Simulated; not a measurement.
**BFH4Si2: vertical spin-state energies in Python**

Which spin state of BFH4Si2 lies lowest at this geometry? A script is to give vertical spin-state energies; the system is BFH4Si2.

All numbers are computed with the Python package of the program. Level of theory: B3LYP+D3(BJ)/def2-SVP.

## (1) Starting point

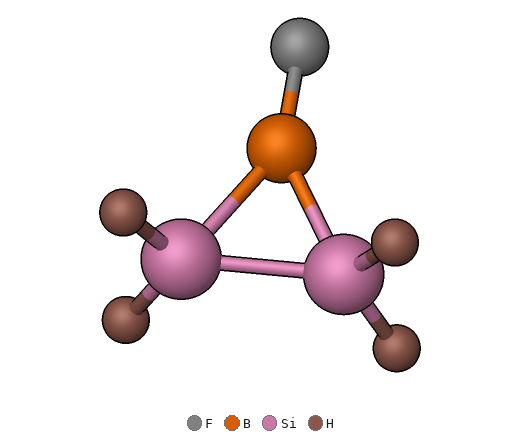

The starting structure, viewed from a chosen angle; fluorine grey, boron orange, silicon pink, hydrogen brown.

No structure file is read: the coordinates are typed or built in the script.

## (2) The script

bfh4si2.py

```python
"""Vertical spin-state energies of BFH4Si2."""

import dft as az
from ase import Atoms

BASIS_SET = "def2-SVP"
XC = "b3lyp"
DISPERSION = "d3bj"


def main() -> None:
    atoms = Atoms(["F", "B", "Si", "Si", "H", "H", "H", "H"], positions=[
        (1.947, -0.6958, 1.7609),
        (0.8632, -0.3048, 0.7998),
        (-0.2261, 1.1177, -0.1796),
        (-0.4771, -0.8712, -0.5152),
        (0.6514, 1.8252, -1.1524),
        (-1.0968, 1.8332, 0.7572),
        (0.0823, -1.4807, -1.7046),
        (-1.6518, -1.4807, 0.1782),
    ])
    bfh4si2 = az.Crystal.molecule_from_ase(atoms)

    calc = (
        bfh4si2.calculation()
        .basis(gaussian=BASIS_SET)
        .functional(XC, dispersion=DISPERSION)
    )
    found = {}
    for unpaired in [0, 2]:
        rep = calc.spin("collinear", total=unpaired).run(threads=1, pin="off").report
        s = unpaired / 2
        found[unpaired] = rep["free_energy_ev"]
        print(f"2S+1 = {unpaired + 1}: E = {found[unpaired]:.5f} eV, <S^2> = {abs(rep['mean_field']['state']['spin_squared']):.3f} (pure state {s * (s + 1):.2f})")
    lowest = min(found, key=found.get)
    for unpaired, e in found.items():
        print(f"multiplicity {unpaired + 1}: {23.060548 * (e - found[lowest]):.1f} kcal/mol above the lowest")


if __name__ == "__main__":
    main()
```

## (3) The calls as engine input

The engine receives this input (first run):

```yaml
crystal:
  periodic: [false, false, false]
  atoms:
    - { symbol: F, position_ang: [1.947, -0.6958, 1.7609] }
    - { symbol: B, position_ang: [0.8632, -0.3048, 0.7998] }
    - { symbol: Si, position_ang: [-0.2261, 1.1177, -0.1796] }
    - { symbol: Si, position_ang: [-0.4771, -0.8712, -0.5152] }
    - { symbol: H, position_ang: [0.6514, 1.8252, -1.1524] }
    - { symbol: H, position_ang: [-1.0968, 1.8332, 0.7572] }
    - { symbol: H, position_ang: [0.0823, -1.4807, -1.7046] }
    - { symbol: H, position_ang: [-1.6518, -1.4807, 0.1782] }
basis:
  gaussian:
    orbitals: def2-SVP
hamiltonian:
  xc: b3lyp
  dispersion: d3bj
magnetization:
  spin_polarized: true
  initial_magnetization: 0.0
```

## (4) Running it

Started as:

```sh
python bfh4si2.py
```

The program printed:

```text
2S+1 = 1: E = -19204.88979 eV, <S^2> = 0.000 (pure state 0.00)
2S+1 = 3: E = -19203.73179 eV, <S^2> = 2.008 (pure state 2.00)
multiplicity 1: 0.0 kcal/mol above the lowest
multiplicity 3: 26.7 kcal/mol above the lowest
```

Wall time 8.1 s (1 thread of Arm Neoverse V2, shared host); peak memory 0.28 GiB.

## (5) Inputs of later runs

The engine's inputs for the other runs:

Run 2, against run 1:

```diff
@@ -20 +20 @@
-  initial_magnetization: 0.0
+  initial_magnetization: 2.0
```

## (6) The engine's runs

The 2 runs, in the order started:

```tsv
run	2S+1	energy from run 1 (eV)	<S²>	SCF cycles	CPU time (s)
1	1	0.0000	0.00	26	4.3
2	3	1.1580	2.01	18	3.4
```

## (7) Outcome

| quantity | value |
| --- | --- |
| runs compared | 2 |
| lowest | run 1 (2S+1 = 1) |
| next above it by | 1.158 eV |

**Reading.** In order: multiplicity 1 (+0.00 eV) and multiplicity 3 (+1.16 eV), all at the one geometry. Caveats:
- The geometry is a force-field or estimated start, not a minimum of this method, and the basis set is short of its limit. All parts are taken at fixed geometry, without zero-point energy.
- b3lyp holds the VWN-RPA fit, as in Gaussian; the form of ORCA and Turbomole is b3lyp5.
